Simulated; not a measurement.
Here is a crystal structure:

```xyz
6
Lattice="2.8073 0.0000 0.0000 0.0000 2.8073 0.0000 0.0000 0.0000 24.9253" Properties=species:S:1:pos:R:3 pbc="T T T"
Pt    1.4036    1.4036    7.5605
Pt    0.0000    0.0000    9.4978
Pt    1.4036    1.4036   11.4720
Pt    0.0000    0.0000   13.4533
Pt    1.4036    1.4036   15.4274
Pt    0.0000    0.0000   17.3648
```

Q: What would you see if this were drawn?

A: The element is platinum. The cell holds six atoms. Pt takes three kinds of site: two a cell with eight Pt at 2.77 to 2.81 Å; two a cell with twelve Pt in a cuboctahedral arrangement at 2.77 to 2.81 Å; two a cell with twelve Pt in a cuboctahedral arrangement at 2.80 to 2.81 Å. The contacts within bonding distance build Pt layers parallel to (001).

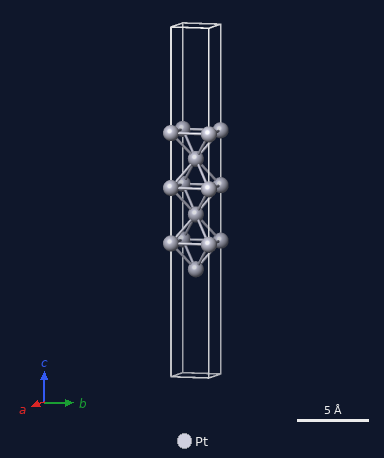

Shown here is a ball-and-stick view of the crystal, taken slightly off an axis. The edges of the simulation cell are marked.

It derives from the standard structure of this element; a slab was cut from it. The atoms were relaxed in a fixed cell with DFT PBE, scalar-relativistic, plane waves, PAW.

Run time: a run of the PBE relaxation behind this (6 atoms in its input) needed 87 s (wall time) on 2 threads of Arm Neoverse V1, with a peak memory of 0.59 GiB. Command: `dft run input.yaml --threads 2 --pin off --max-ram 5632MiB --backend cpu --events-out ev --progress --plain --runs-dir out`. The host was shared, so the time is rough. The program was a development build.
